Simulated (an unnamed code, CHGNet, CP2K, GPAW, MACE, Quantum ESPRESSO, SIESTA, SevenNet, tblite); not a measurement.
# GPAW on BeSe(110)/BP(110) interface (50 atoms): settings against a plane-wave reference

Aim: run BeSe(110)/BP(110) interface (50 atoms) in GPAW and see how near its forces come to a plane-wave reference.

Method: the method is named at each step, in GPAW 26.7.0.

### 1. Set-up

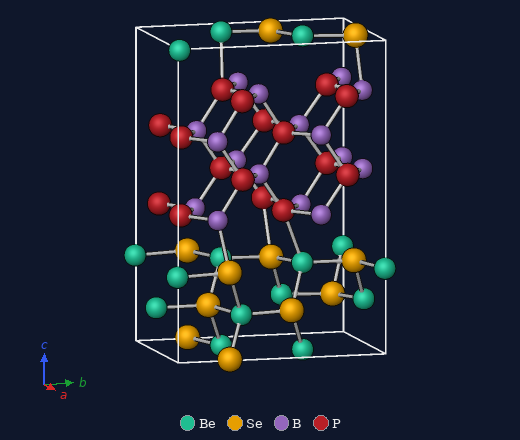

Start, viewed from the side, with the c axis up; beryllium teal, selenium orange, boron purple, phosphorus red. Bonds to atoms that aren't drawn are left out. Some periodic images of atoms are drawn too.

The cell holds 50 atoms: 9 Be, 9 Se, 16 B and 16 P. Its edges and angles: a = 6.294 Å, b = 8.901 Å, c = 13.071 Å, α = 90.0°, β = 90.0°, γ = 90.0°. Zinc-blende BeSe(110), 3 repeat layers, 3 surface cells, strained +0.00 and -0.00 %; zinc-blende BP(110), 4 layers, 4 cells, -1.93 and -1.93 %; outer planes 2.26 Å apart and 2.29 Å at the second interface of the periodic stack; not relaxed, displaced by a Gaussian of 0.02 Å. Then every atom was moved at random, 0.03 Å r.m.s. a Cartesian component. Regions: BeSe, 18 atoms (9 Be and 9 Se); BP, 32 atoms (16 B and 16 P). The structure's axis is c.

The yardstick, on the same geometry:

```
method                 : Kohn-Sham DFT, PBE, PAW, plane waves (unnamed code); cutoff 420 eV, Γ point, fermi-dirac smearing of 0.05 eV; PAW set soft_2
r.m.s. force component : 0.9533 eV/Å
longest force          : 3.837 eV/Å
pressure               : 2.134 GPa
SCF cycles             : 10
time                   : 3.9 s on 4 threads of Intel Xeon Platinum 8559C (Emerald Rapids), shared host
CPU time               : 11 s
```

### 2. PBE, LCAO dzp, h 0.2 Å

Method: Kohn-Sham DFT, PBE, PAW, atomic orbitals (dzp).

Input file run.py:

```python
import numpy as np
from ase.io import read
from gpaw import GPAW, FermiDirac

atoms = read("structure.xyz")
atoms.calc = GPAW(
    mode="lcao",
    basis="dzp",
    h=0.2,
    xc="PBE",
    kpts={"size": (1, 1, 1), "gamma": True},
    occupations=FermiDirac(0.05),
    maxiter=200,
    symmetry={"point_group": False},
    txt="gpaw.txt",
)
energy = atoms.get_potential_energy(force_consistent=True)
forces = atoms.get_forces()
print(f"energy {energy:.6f} eV")
print("forces (eV/A)")
for i, (a, f) in enumerate(zip(atoms, forces)):
    print(f"{i:4d} {a.symbol:2s} {f[0]:10.5f} {f[1]:10.5f} {f[2]:10.5f}")
print(f"Fermi level {atoms.calc.get_fermi_level():.4f} eV")
for k in range(len(atoms.calc.get_ibz_k_points())):
    for s in range(atoms.calc.get_number_of_spins()):
        e = atoms.calc.get_eigenvalues(kpt=k, spin=s)
        n = np.searchsorted(e, atoms.calc.get_fermi_level())
        print(f"k {k} spin {s} levels about the Fermi level:", np.round(e[max(n - 6, 0):n], 4).tolist(), "|", np.round(e[n:n + 6], 4).tolist())
```

Input file structure.xyz:

```xyz
50
Lattice="6.29400 0.00000 0.00000 0.00000 8.90100 0.00000 0.00000 0.00000 13.07122" Properties=species:S:1:pos:R:3 pbc="T T T"
Be 4.24046 5.92299 0.01176
Se 2.10333 5.16035 13.02429
Be 1.05443 5.92237 1.84343
Se 5.26676 5.15688 1.82304
Be 4.17494 5.93020 3.62583
Se 2.08999 5.19169 3.58949
Be 2.18641 3.01468 13.07109
Se 0.00151 2.21039 0.04993
Be 5.24158 3.00311 1.72802
Se 3.18948 2.18146 1.86513
Be 2.11063 3.01940 3.63903
Se 6.28519 2.20237 3.66582
Be 6.25189 0.06667 13.02390
Se 4.25009 8.18883 13.01580
Be 3.12176 8.87065 1.83154
Se 1.06004 8.12305 1.77507
Be 6.27298 8.86709 3.56034
Se 4.22397 8.12902 3.63040
B 6.13105 6.17738 5.89329
P 4.53357 0.60812 5.86310
B 4.57007 8.40050 7.49020
P 6.07742 7.32641 7.50066
B 6.06351 6.19465 9.20384
P 4.53155 0.63802 9.11430
B 4.55069 8.39053 10.75866
P 6.07661 7.28609 10.78493
B 3.02200 6.19590 5.87094
P 1.37555 0.58978 5.89721
B 1.41508 8.44206 7.50732
P 2.90833 7.34119 7.52392
B 3.01778 6.12798 9.18881
P 1.33905 0.65431 9.15378
B 1.44277 8.39720 10.83343
P 3.01552 7.31653 10.81016
B 6.08082 1.76071 5.83159
P 4.45452 5.03387 5.88153
B 4.53640 3.97261 7.44785
P 6.10619 2.81548 7.49347
B 6.14068 1.72902 9.12162
P 4.47510 5.04829 9.11940
B 4.49612 3.96602 10.78559
P 6.04696 2.81343 10.75722
B 2.91488 1.69057 5.89002
P 1.37763 5.04295 5.95290
B 1.35371 3.91119 7.56000
P 2.90575 2.81886 7.51216
B 2.94849 1.74638 9.11495
P 1.35692 5.09956 9.16515
B 1.35585 3.98008 10.80323
P 2.91658 2.87128 10.77278
```

Command:

```sh
$ OMP_NUM_THREADS=1 python run.py > output.txt
```

What it wrote:

```text
energy -242.357013 eV
forces (eV/A)
   0 Be   -0.13625   -0.20178   -1.41005
   1 Se   -0.46174    0.05065   -0.64094
   2 Be   -0.53317    0.14529   -0.67506
   3 Se    0.17095    0.24852   -0.08048
   4 Be    0.02553   -0.63178    1.07085
   5 Se    0.07891    0.14723   -1.05781
   6 Be    0.20524   -1.01692   -0.45349
   7 Se    0.93765   -0.03318   -0.21939
   8 Be   -0.98110   -0.09082    0.87667
   9 Se    0.01497    0.00425   -0.33503
  10 Be    0.27160   -1.02810    1.07158
  11 Se    0.40384    0.48683    0.80594
  12 Be    1.28432   -0.64015   -0.49406
  13 Se    0.01093    0.67560    0.66050
  14 Be   -0.16306    0.51801   -0.30893
  15 Se    0.23489    0.00806   -0.00204
  16 Be    0.99509    0.15107    0.49366
  17 Se   -0.09975    0.00009    0.33709
  18 B    -1.29928   -1.30245    1.31180
  19 P    -1.36061    1.70909    0.93991
  20 B    -1.48472    0.38789   -0.07423
  21 P     1.88653   -0.92065   -0.04554
  22 B    -0.27110   -0.31316   -1.15580
  23 P     0.13240    0.45018    1.39809
[...]
42 B     0.31817    0.03225   -0.45488
  43 P     0.86879    1.43583    0.57894
  44 B     0.43514    0.33454    0.05318
  45 P     1.24274    0.37279   -1.10088
  46 B    -0.42073   -0.22064    0.63198
  47 P    -0.26717    0.11802    0.58909
  48 B    -0.00883   -0.85998   -1.09526
  49 P     0.23730    0.48914    1.79895
Fermi level 6.7071 eV
k 0 spin 0 levels about the Fermi level: [5.7049, 5.9767, 6.2606, 6.3391, 6.5851, 6.6902] | [6.7515, 6.7803, 6.9092, 7.1355, 7.4333, 7.7044]
```

gpaw.txt:

```text
Input parameters:
  mode=LCAO(),
  basis={'default': 'dzp'},
  h=0.2,
  kpts=MonkhorstPack(size=(1, 1, 1), gamma=True),
  maxiter=200,
  occupations=Occupations(name='fermi-dirac', width=0.05, fixmagmom=False),
  symmetry=Symmetry(point_group=False),
  xc=XC(name='PBE')
Unit cell  # Å
| periodic |        x |        y |         z |   lengths |    angles |
|----------|----------|----------|-----------|-----------|-----------|
|      yes | 6.294000 | 0.000000 |  0.000000 |  6.294000 | 90.000000 |
|      yes | 0.000000 | 8.901000 |  0.000000 |  8.901000 | 90.000000 |
|      yes | 0.000000 | 0.000000 | 13.071220 | 13.071220 | 90.000000 |
Number of symmetries: 1
Symmetry operations  # r_c * U_cc + t_c -> r_c
|   | kind |            matrix            |
|---|------|------------------------------|
| 0 |  E   |  1, 0, 0,  0, 1, 0,  0, 0, 1 |
BZ-sampling:
  Number of BZ points: 1
  Number of IBZ points: 1
  Monkhorst-Pack size: [1, 1, 1]
  Monkhorst-Pack shift: [0, 0, 0]
[... lines left out ...]
  Fermi-Dirac:
[... lines left out ...]
    Stencil: 6*3+1=19 point O(h^6) finite-difference Laplacian
xc functional:
  name: PBE with 2 nearest neighbor stencil
interpolation: tri-quintic # 5. degree polynomial
convergence criteria:
- Maximum [total energy] change in last 3 cyles: 0.0005 eV / valence electron
- Maximum integral of absolute [dens]ity change: 0.0001 electrons / valence electron
- Maximum integral of absolute [eigenst]ate change: 4e-08 eV^2 / valence electron
maximum number of iterations: 200
SCF iterations
|iter     |      energy | eigst |  dens |
|---------|-------------|-------|-------|
|iter:   1| -252.885281 |      c|       |
|iter:   2| -249.482723 |      c| -0.84 |
|iter:   3| -250.549809 |      c| -0.88 |
|iter:   4| -256.701118 |      c| -1.09 |
[...]
|iter:   9| -242.291037 |      c| -1.96 |
|iter:  10| -242.258993 |      c| -2.22 |
|iter:  11| -242.257826c|      c| -2.44 |
|iter:  12| -242.251748c|      c| -2.56 |
|iter:  13| -242.251644c|      c| -2.75 |
|iter:  14| -242.249541c|      c| -3.05 |
|iter:  15| -242.249927c|      c| -3.39 |
|iter:  16| -242.249887c|      c| -3.76 |
|iter:  17| -242.249971c|      c| -4.15c|
Converged in 17 steps
Energy contributions relative to reference atoms: (reference = -758073.905553)
Energy contributions:
  Kinetic:         373.165940
  Coulomb:        -309.452285
  Zero:             -0.280388
  External:          0.000000
  Xc:             -305.576197
  Entropy:          -0.214084
  Spinorbit:         0.000000
  ----------------------------
  Free energy:    -242.357013
  Extrapolated:   -242.249971
dipole moment: (91.696907, 20.556609, 55.916920)  # |e|*Ang
Fermi level: 6.707
Eigenvalues  # (at kpt = [0.000, 0.000, 0.000])
| band index |      eig [eV] | occ [0-2] |
|------------|---------------|-----------|
|          0 |        -8.852 |     2.000 |
|        ... |               |           |
|         92 |         5.513 |     2.000 |
|         93 |         5.593 |     2.000 |
[...]
|        107 |         8.342 |     0.000 |
|        ... |               |           |
|        123 |        10.641 |     0.000 |
Gap: 0.061 eV
Transition (v -> c):
  (s=0, k=0, n=99, [0.00, 0.00, 0.00]) -> (s=0, k=0, n=100, [0.00, 0.00, 0.00])
No difference between direct/indirect transitions
```

Banners, paths, timers and routine set-up lines are dropped from the logs unmarked, and long logs keep their key lines alone; longer cuts are marked.

Numbers from this run, and their distance from the reference:

```
r.m.s. force component                  : 0.989 eV/Å
r.m.s. difference of force components   : 133.5 meV/Å
longest difference of force vectors     : 444.9 meV/Å
force difference over r.m.s. force      : 14 %
slope of forces against the reference's : 1.028
correlation of force components         : 0.9912
```

Length of the force difference by element (eV/Å):

```
element  atoms  mean  most
      B     16  0.18  0.32
     Be      9  0.29  0.44
      P     16  0.20  0.34
     Se      9  0.19  0.27
```

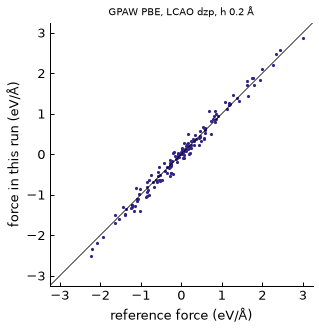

Force components against those of the reference; the line marks equality.

The surroundings of P36, which bears the longest force, nearest first, numbered as they follow in the input and with coordinates relative to it.

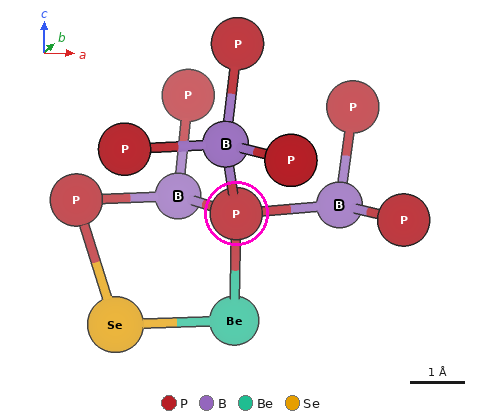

The atoms of the table, within 3.3 Å (arrows a, b, c point along x, y, z); some may hide others; the central atom is ringed.

| atom | x | y | z | distance (Å) | bonds | Fx | Fy | Fz (eV/Å) |
| --- | --- | --- | --- | --- | --- | --- | --- | --- |
| P36 | 0.00 | 0.00 | 0.00 | 0.00 | 3 | 2.58 | 1.82 | -2.51 |
| B27 | -1.43 | 1.16 | -0.01 | 1.84 | 3 | -2.20 | -0.84 | 2.21 |
| B37 | 0.08 | -1.06 | 1.57 | 1.89 | 4 | -0.68 | -1.24 | 1.27 |
| B19 | 1.68 | 1.14 | 0.01 | 2.03 | 3 | -1.30 | -1.30 | 1.31 |
| Be5 | -0.28 | 0.90 | -2.26 | 2.44 | 3 | 0.03 | -0.63 | 1.07 |
| P44 | -3.08 | 0.01 | 0.07 | 3.08 | 4 | 0.87 | 1.44 | 0.58 |
| P46 | -1.55 | -2.22 | 1.63 | 3.16 | 4 | 1.24 | 0.37 | -1.10 |
| P38 | 1.65 | -2.22 | 1.61 | 3.20 | 4 | -1.25 | 1.11 | -0.89 |
| P44 | 3.22 | 0.01 | 0.07 | 3.22 | 4 | 0.87 | 1.44 | 0.58 |
| P30 | -1.55 | 2.31 | 1.64 | 3.23 | 4 | 1.88 | -0.80 | -0.51 |
| P40 | 0.02 | 0.01 | 3.24 | 3.24 | 4 | 2.46 | -0.67 | 0.39 |
| P22 | 1.62 | 2.29 | 1.62 | 3.24 | 4 | 1.89 | -0.92 | -0.05 |
| Se6 | -2.36 | 0.16 | -2.29 | 3.30 | 4 | 0.08 | 0.15 | -1.06 |

Atoms are counted from 1 here, from 0 in the log.

Forces lie 14 % from the reference's.

### 3. PBE, LCAO szp(dzp), h 0.2 Å

Method: Kohn-Sham DFT, PBE, PAW, atomic orbitals (szp(dzp)).

Changes to run.py since step 2:

```diff
@@ -7,3 +7,3 @@
     mode="lcao",
-    basis="dzp",
+    basis="szp(dzp)",
     h=0.2,
```

structure.xyz is that of step 2.

What it wrote:

```text
energy -229.981509 eV
forces (eV/A)
   0 Be   -0.18659   -0.15664   -1.74552
   1 Se   -0.42515    0.07957   -0.60416
   2 Be   -0.50087    0.13192   -0.81748
   3 Se    0.25285    0.29825   -0.14853
   4 Be   -0.03903   -0.69076    1.24731
   5 Se    0.26990    0.18479   -1.45504
   6 Be    0.24225   -1.06365   -0.57969
   7 Se    1.05444   -0.08611    0.17778
   8 Be   -1.02425   -0.17998    1.07280
   9 Se    0.05472    0.05028   -0.37037
  10 Be    0.19822   -1.19169    1.37985
  11 Se    0.40802    0.53839    0.38055
[...]
45 P     1.34278    0.29149   -1.13599
  46 B    -0.46520   -0.14639    0.63011
  47 P    -0.20153    0.04906    0.40622
  48 B    -0.02051   -0.40588   -0.82125
  49 P     0.19113    0.11409    2.14700
Fermi level 6.7866 eV
k 0 spin 0 levels about the Fermi level: [5.6287, 5.7249, 5.9326, 6.3278, 6.4363, 6.685] | [6.7916, 6.8201, 6.8355, 6.9612, 7.2488, 7.4939]
```

gpaw.txt:

```text
Input parameters:
  mode=LCAO(),
  basis={'default': 'szp(dzp)'},
  h=0.2,
  kpts=MonkhorstPack(size=(1, 1, 1), gamma=True),
  maxiter=200,
  occupations=Occupations(name='fermi-dirac', width=0.05, fixmagmom=False),
  symmetry=Symmetry(point_group=False),
  xc=XC(name='PBE')
[... lines left out ...]
  Fermi-Dirac:
[... lines left out ...]
convergence criteria:
- Maximum [total energy] change in last 3 cyles: 0.0005 eV / valence electron
[... lines left out ...]
Converged in 18 steps
[... lines left out ...]
  Free energy:    -229.981509
[... lines left out ...]
Fermi level: 6.787
[... lines left out ...]
|          0 |        -8.897 |     2.000 |
|        ... |               |           |
|         91 |         5.235 |     2.000 |
|         92 |         5.567 |     2.000 |
[...]
|        106 |         8.126 |     0.000 |
|        ... |               |           |
|        123 |        11.033 |     0.000 |
Gap: 0.107 eV
Transition (v -> c):
  (s=0, k=0, n=98, [0.00, 0.00, 0.00]) -> (s=0, k=0, n=99, [0.00, 0.00, 0.00])
No difference between direct/indirect transitions
```

Hardware: 1 thread.

Against the reference:

| Property | Result |
| --- | --- |
| r.m.s. force component | 1.028 eV/Å |
| r.m.s. difference of force components | 313.6 meV/Å |
| longest difference of force vectors | 1034 meV/Å |
| force difference over r.m.s. force | 32.9 % |
| slope of forces against the reference's | 1.028 |
| correlation of force components | 0.9527 |

This is a coarse setting, run to see what it loses.

Against the first run (14 %), the force difference from the reference is 33 %, with 405 basis functions against 578: the smaller basis costs accuracy.

### 4. PBE, LCAO dzp, h 0.25 Å

Method: Kohn-Sham DFT, PBE, PAW, atomic orbitals (dzp).

Changes to run.py since step 3:

```diff
@@ -7,4 +7,4 @@
     mode="lcao",
-    basis="szp(dzp)",
-    h=0.2,
+    basis="dzp",
+    h=0.25,
     xc="PBE",
```

structure.xyz is that of step 3.

What it wrote:

```text
energy -239.536767 eV
forces (eV/A)
   0 Be   -0.13055   -0.19902   -1.41499
   1 Se   -0.47374    0.04620   -0.68300
   2 Be   -0.52400    0.14172   -0.68654
   3 Se    0.15638    0.25212   -0.04092
   4 Be    0.02208   -0.63291    1.07909
   5 Se    0.03773    0.15359   -1.00026
   6 Be    0.20946   -1.01323   -0.45330
   7 Se    0.94618   -0.09731   -0.17587
   8 Be   -0.97388   -0.08681    0.87693
   9 Se    0.02865    0.02759   -0.31197
  10 Be    0.28177   -1.02411    1.07417
  11 Se    0.37605    0.51446    0.76200
[...]
45 P     1.23417    0.36655   -1.11368
  46 B    -0.48183   -0.23247    0.59994
  47 P    -0.28149    0.11934    0.58798
  48 B    -0.06771   -0.87073   -1.10908
  49 P     0.20654    0.49610    1.79800
Fermi level 6.7086 eV
k 0 spin 0 levels about the Fermi level: [5.7057, 5.9777, 6.2613, 6.3403, 6.5861, 6.6921] | [6.7525, 6.7817, 6.9107, 7.1368, 7.4354, 7.7059]
```

gpaw.txt:

```text
Input parameters:
  mode=LCAO(),
  basis={'default': 'dzp'},
  h=0.25,
  kpts=MonkhorstPack(size=(1, 1, 1), gamma=True),
  maxiter=200,
  occupations=Occupations(name='fermi-dirac', width=0.05, fixmagmom=False),
  symmetry=Symmetry(point_group=False),
  xc=XC(name='PBE')
[... lines left out ...]
  Fermi-Dirac:
[... lines left out ...]
convergence criteria:
- Maximum [total energy] change in last 3 cyles: 0.0005 eV / valence electron
[... lines left out ...]
Converged in 17 steps
[... lines left out ...]
  Free energy:    -239.536767
[... lines left out ...]
Fermi level: 6.709
[... lines left out ...]
|          0 |        -8.851 |     2.000 |
|        ... |               |           |
|         92 |         5.514 |     2.000 |
|         93 |         5.594 |     2.000 |
[...]
|        107 |         8.345 |     0.000 |
|        ... |               |           |
|        123 |        10.643 |     0.000 |
Gap: 0.060 eV
Transition (v -> c):
  (s=0, k=0, n=99, [0.00, 0.00, 0.00]) -> (s=0, k=0, n=100, [0.00, 0.00, 0.00])
No difference between direct/indirect transitions
```

Numbers from this run, and their distance from the reference:

```
r.m.s. force component                          : 0.9906 eV/Å
r.m.s. difference of force components           : 134.2 meV/Å
longest difference of force vectors             : 448.2 meV/Å
force difference over r.m.s. force              : 14.08 %
slope of forces against the reference's         : 1.03
correlation of force components                 : 0.9912
energy less the same-level run's                : 56.4 meV/atom
r.m.s. force difference from the same-level run : 27.22 meV/Å
```

This is a coarse setting, run to see what it loses.

Against the first run (14 %), the force difference from the reference is 14 %: the change moves forces by 27 meV/Å r.m.s., so most of the difference comes from elsewhere.

The forces add up to 0.64 eV/Å instead of zero, usually a sign of too coarse a grid.

[end of part 1 of 2]

[Also dropped from logs without a mark: logging warnings of Python, and SIESTA's first energy breakdown and zero terms.]

[Logs are printed without paths, hosts, clocks, repeated set-up lines and the standing remarks that a program may print on its own settings, such as how far it seeks lower states.]

[Hosts, paths, dates, database ids (printed as entryN), source tags and the programs' standing remarks are cut or masked in the printed files.]

[This study's Quantum ESPRESSO runs used version 7.5.]
